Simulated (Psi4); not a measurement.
# HOCN (cyanic acid), step by step

Aim: the energy (HF-3c/MINIX), then a saddle-point search (HF-3c/MINIX) of HOCN (cyanic acid). 

The results are computed with Psi4 1.11.

**1. The structure to begin with**

The species is HOCN (4 atoms), meant as a singlet with charge 0. SMILES: `N#CO`. The coordinates come from a PBE0-D4/def2-TZVP relaxation.

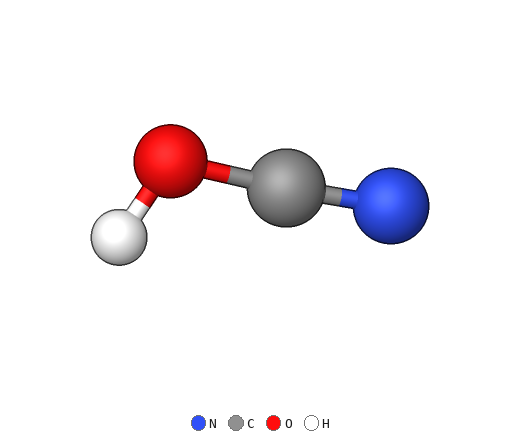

The structure, seen from a chosen angle (nitrogen blue, carbon grey, oxygen red, hydrogen white).

**2. A single-point energy at HF-3c/MINIX (density fitting) (run 1)**

calc.py

```python
import psi4

psi4.set_memory(1600000000)
psi4.set_num_threads(1)
psi4.core.set_output_file('output.dat', False)

molecule = psi4.geometry("""
0 1
N     -1.343020    -0.163260     0.884430
C     -0.431900     0.072570     0.218870
O      0.558270     0.398850    -0.541130
H      1.216640    -0.308160    -0.562170
symmetry c1
""")

e_tot, wfn = psi4.energy('hf-3c', return_wfn=True)
print(f'hf-3c energy: {e_tot:.10f} Eh')
```

Run with:

```
$ python calc.py
```

output.dat:

```text
=> Loading Basis Set <=

    Name: MINIX
    Role: ORBITAL
    Keyword: BASIS

   => HF3C: Empirical Dispersion <=

        s6 =       1.000000
        s8 =       0.877700
        a1 =       0.417100
        a2 =       2.914900

         ---------------------------------------------------------
                                   SCF
                              RHF Reference
                        1 Threads,   1525 MiB Core
         ---------------------------------------------------------

  ==> Geometry <==

    Molecular point group: c1
    Full point group: C1

    Geometry (in Angstrom), charge = 0, multiplicity = 1:

       Center              X                  Y                   Z               Mass
    ------------   -----------------  -----------------  -----------------  -----------------
         N           -1.021352624325    -0.271470915606     0.749813744590    14.003074004430
         C           -0.110232624325    -0.035640915606     0.084253744590    12.000000000000
         O            0.879937375675     0.290639084394    -0.675746255410    15.994914619570
         H            1.538307375675    -0.416370915606    -0.696786255410     1.007825032230

  Running in c1 symmetry.

  Rotational constants: A =     22.59764  B =      0.35790  C =      0.35232 [cm^-1]
  Rotational constants: A = 677460.21366  B =  10729.67377  C =  10562.38579 [MHz]
  Nuclear repulsion =   58.447671376980438

  Charge       = 0
  Multiplicity = 1
  Electrons    = 22
  Nalpha       = 11
  Nbeta        = 11

  ==> Algorithm <==

  SCF Algorithm Type is DF.
  DIIS enabled.
  MOM disabled.
  Fractional occupation disabled.
  Guess Type is SAD.
  Energy threshold   = 1.00e-06
  Density threshold  = 1.00e-06
  Integral threshold = 1.00e-12

  ==> Primary Basis <==

  Basis Set: MINIX
    Blend: MINIX
    Number of shells: 10
    Number of basis functions: 16
    Number of Cartesian functions: 16
    Spherical Harmonics?: true
    Max angular momentum: 1

   => Loading Basis Set <=

    Name: (MINIX AUX)
    Role: JKFIT
    Keyword: DF_BASIS_SCF

  ==> Integral Setup <==

  DFHelper Memory: AOs need 0.001 GiB; user supplied 1.118 GiB.
  SCF_SUBTYPE=INCORE selected. In-core MEM_DF algorithm will be used.
  Using in-core AOs.

  ==> MemDFJK: Density-Fitted J/K Matrices <==

    J tasked:                   Yes
    K tasked:                   Yes
    wK tasked:                   No
    Memory [MiB]:              1144
    Algorithm:                 Core
    Schwarz Cutoff:           1E-12
    Mask sparsity (%):       0.7812
    Fitting Condition:        1E-10

   => Auxiliary Basis Set <=

  Basis Set: (MINIX AUX)
    Blend: DEF2-UNIVERSAL-JKFIT
    Number of shells: 81
    Number of basis functions: 247
    Number of Cartesian functions: 295
    Spherical Harmonics?: true
    Max angular momentum: 4

  Minimum eigenvalue in the overlap matrix is 1.4942202053E-01.
  Reciprocal condition number of the overlap matrix is 7.3977738119E-02.
    Using symmetric orthogonalization.

  ==> Pre-Iterations <==

  SCF Guess: Superposition of Atomic Densities via on-the-fly atomic UHF (no occupation information).

   -------------------------
    Irrep   Nso     Nmo
   -------------------------
     A         16      16
   -------------------------
    Total      16      16
   -------------------------

  ==> Iterations <==

                           Total Energy        Delta E     RMS |[F,P]|

   @DF-RHF iter SAD:  -165.43343149925849   -1.65433e+02   0.00000e+00
   @DF-RHF iter   1:  -166.47282948335754   -1.03940e+00   3.08559e-02 DIIS/ADIIS
   @DF-RHF iter   2:  -166.52781347171361   -5.49840e-02   2.67756e-02 DIIS/ADIIS
   @DF-RHF iter   3:  -166.62287676073595   -9.50633e-02   2.25319e-03 DIIS/ADIIS
   @DF-RHF iter   4:  -166.62406310264853   -1.18634e-03   7.64846e-04 DIIS/ADIIS
   @DF-RHF iter   5:  -166.62421715666716   -1.54054e-04   1.74122e-04 DIIS/ADIIS
   @DF-RHF iter   6:  -166.62423146073718   -1.43041e-05   5.37726e-05 DIIS
   @DF-RHF iter   7:  -166.62423352791851   -2.06718e-06   2.37094e-05 DIIS
   @DF-RHF iter   8:  -166.62423405861477   -5.30696e-07   5.30279e-06 DIIS
   @DF-RHF iter   9:  -166.62423407855641   -1.99416e-08   9.33792e-07 DIIS
  Energy and wave function converged.

  ==> Post-Iterations <==

    Orbital Energies [Eh]
    ---------------------

    Doubly Occupied:

       1A    -20.482005     2A    -15.466807     3A    -11.321059
       4A     -1.486729     5A     -1.249761     6A     -0.839900
       7A     -0.687679     8A     -0.663136     9A     -0.546134
      10A     -0.475355    11A     -0.453289

    Virtual:

      12A      0.275533    13A      0.296609    14A      0.434715
      15A      0.595484    16A      1.334255

    Final Occupation by Irrep:
              A
    DOCC [    11 ]
    NA   [    11 ]
    NB   [    11 ]

  @DF-RHF Final Energy:  -166.62423407855641

   => Energetics <=

    Nuclear Repulsion Energy =             58.4476713769804377
    One-Electron Energy =                -342.6359363951262935
    Two-Electron Energy =                 117.6461150541208127
    Total Energy =                       -166.6242340785564124

Computation Completed

Properties will be evaluated at   0.000000,   0.000000,   0.000000 [a0]

Properties computed using the SCF density matrix

 Multipole Moments:

 ------------------------------------------------------------------------------------
     Multipole            Electronic (a.u.)      Nuclear  (a.u.)        Total (a.u.)
 ------------------------------------------------------------------------------------

 L = 1.  Multiply by 2.5417464519 to convert [e a0] to [Debye]
 Dipole X            :         -0.3094371            1.4493108            1.1398737
 Dipole Y            :         -0.0693217           -0.3881500           -0.4574718
 Dipole Z            :          0.2204003           -0.6586406           -0.4382404
 Magnitude           :                                                    1.3040886

 ------------------------------------------------------------------------------------

	total time  =          2 seconds =       0.03 minutes
```

The script printed:

```text
hf-3c energy: -166.6242340786 Eh
```

Run time: 2.7 s. Hardware: 1 thread of Intel Xeon 6975P-C (Granite Rapids), shared host; peak memory 0.21 GiB.

**3. A transition-state search at HF-3c/MINIX (density fitting, full hess every 0) (run 2)**

chno.in

```
memory 1600 mb

molecule {
  0 1
  N     -1.354597    -0.213329     0.847852
  C     -0.431900     0.072570     0.218870
  O      0.558270     0.398850    -0.541130
  H      1.216640    -0.308160    -0.562170
  symmetry c1
}

set opt_type ts
set full_hess_every 0
set geom_maxiter 40

e, wfn = optimize('hf-3c', return_wfn=True)
print_variables()
```

Run with:

```
$ psi4 -i chno.in -o chno.out -n 1
```

chno.out:

```text
Psi4 1.11 release

gradient() will perform analytic gradient computation.

   => Loading Basis Set <=

    Name: MINIX
    Role: ORBITAL
    Keyword: BASIS

   => HF3C: Empirical Dispersion <=

        s6 =       1.000000
        s8 =       0.877700
        a1 =       0.417100
        a2 =       2.914900

         ---------------------------------------------------------
                                   SCF
                              RHF Reference
                        1 Threads,   1525 MiB Core
         ---------------------------------------------------------

  ==> Geometry <==

    Molecular point group: c1
    Full point group: C1

    Geometry (in Angstrom), charge = 0, multiplicity = 1:

       Center              X                  Y                   Z               Mass
    ------------   -----------------  -----------------  -----------------  -----------------
         N           -1.029160050541    -0.305237005541     0.725145865510    14.003074004430
         C           -0.106463050541    -0.019338005541     0.096163865510    12.000000000000
         O            0.883706949459     0.306941994459    -0.663836134490    15.994914619570
         H            1.542076949459    -0.400068005541    -0.684876134490     1.007825032230

  Running in c1 symmetry.

  Rotational constants: A =     22.14868  B =      0.35811  C =      0.35251 [cm^-1]
  Rotational constants: A = 664000.67193  B =  10735.74208  C =  10568.11632 [MHz]
  Nuclear repulsion =   58.451829839792651

  Charge       = 0
  Multiplicity = 1
  Electrons    = 22
  Nalpha       = 11
  Nbeta        = 11

  ==> Algorithm <==

  SCF Algorithm Type is DF.
  DIIS enabled.
  MOM disabled.
  Fractional occupation disabled.
  Guess Type is SAD.
  Energy threshold   = 1.00e-08
  Density threshold  = 1.00e-08
  Integral threshold = 1.00e-12

  ==> Primary Basis <==

[... 62 lines left out ...]
   @DF-RHF iter   1:  -166.47297901739498   -1.03954e+00   3.08266e-02 DIIS/ADIIS
[... 6 lines left out ...]
   @DF-RHF iter   8:  -166.62401979511230   -5.22648e-07   5.33669e-06 DIIS
[... 29 lines left out ...]
  @DF-RHF Final Energy:  -166.62401981586680
[... 23 lines left out ...]
 Dipole Z            :          0.2345967           -0.6473464           -0.4127497
[... 80 lines left out ...]
   @DF-RHF iter   5:  -166.62400300322693   -1.54453e-04   1.74011e-04 DIIS/ADIIS
[... 6 lines left out ...]
   @DF-RHF iter  12:  -166.62401981575098   -8.24230e-13   5.05206e-09 DIIS
[... 17 lines left out ...]
    Total Energy =                       -166.6240198157509838
[... 159 lines left out ...]
   @DF-RHF iter   1:  -166.44395312979938   -5.69489e-04   1.15708e-03 DIIS/ADIIS
[... 6 lines left out ...]
   @DF-RHF iter   8:  -166.44459095347977   -7.68264e-09   9.49641e-07 DIIS
[... 14 lines left out ...]
  @DF-RHF Final Energy:  -166.44459095443639
[... 23 lines left out ...]
 Dipole Z            :          0.0611899           -0.6491095           -0.5879195
[... 162 lines left out ...]
   @DF-RHF iter   1:  -166.44627464592330   -6.80378e-03   1.23776e-03 DIIS/ADIIS
[... 6 lines left out ...]
   @DF-RHF iter   8:  -166.44699951320786   -6.27634e-09   8.96092e-07 DIIS
[... 29 lines left out ...]
  @DF-RHF Final Energy:  -166.44699951404337
[... 23 lines left out ...]
 Dipole Z            :          0.0611779           -0.6542555           -0.5930776
[... 82 lines left out ...]
	                                 ==> Convergence Check <==

	Measures of convergence in internal coordinates in au.

	Criteria marked as inactive (o), active & met (*), and active & unmet ( ).

	----------------------------------------------------------------------------------------------
	   Step    Total Energy     Delta E     Max Force     RMS Force      Max Disp      RMS Disp
	----------------------------------------------------------------------------------------------
	  Convergence Criteria     1.00e-06 *    3.00e-04 *             o    1.20e-03 *             o
	----------------------------------------------------------------------------------------------
	    40    -166.44699951   -2.41e-03      3.67e-02      2.31e-02 o    1.19e-01      5.50e-02 o  ~
	----------------------------------------------------------------------------------------------

Next Geometry in Ang
	Fragment 1 (Ang)

	    N  -0.6039338668  -0.1924750223   0.5628147535
	    C  -0.6202904845   0.0979324677  -0.6605954374
	    O   0.9235217121   0.1119359462   0.0591609826
	    H   1.4262519321  -0.3041037629  -0.7110474312

    Structure for next step:
    Molecular point group: c1
    Full point group: C1

    Geometry (in Angstrom), charge = 0, multiplicity = 1:

    N           -0.611110731145    -0.191634906813     0.558544287604
    C           -0.627467348756     0.098772583210    -0.664865903289
    O            0.916344847777     0.112776061739     0.054890516704
    H            1.419075067788    -0.303263647411    -0.715317897110

PsiException: Could not converge geometry optimization in 40 iterations.

psi4.driver.p4util.exceptions.OptimizationConvergenceError: Could not converge geometry optimization in 40 iterations.

Printing out the relevant lines from the Psithon --> Python processed input file:
    """)
    core.IO.set_default_namespace("")
    core.set_global_option("OPT_TYPE", "ts")
    core.set_global_option("FULL_HESS_EVERY", 0)
    core.set_global_option("GEOM_MAXITER", 40)
--> e, wfn = optimize('hf-3c', return_wfn=True)
    print_variables()

!-------------------------------------------------------------!
!                                                             !
!  Could not converge geometry optimization in 40 iterations. !
!                                                             !
!-------------------------------------------------------------!

    Psi4 run time: 0:00:14.38

[set-up sections that repeat, and orbital energies of the middle runs, are left out above]
```

It took 16 s on 1 thread of Intel Xeon 6975P-C (Granite Rapids), shared host; peak memory 0.26 GiB.

No converged result was reached.

**4. Results**

| quantity | value |
| --- | --- |
| run 1, HF-3c/MINIX: total energy | -166.62423 Eh |
| run 1, HF-3c/MINIX: dipole moment | 3.31 D |
| run 1, HF-3c/MINIX: HOMO energy | -12.33 eV |
| run 1, HF-3c/MINIX: LUMO energy | 7.50 eV |
| run 1, HF-3c/MINIX: HOMO–LUMO gap | 19.83 eV |
| run 2, HF-3c/MINIX | no result (not converged) |

1 of the 2 runs did not end normally.
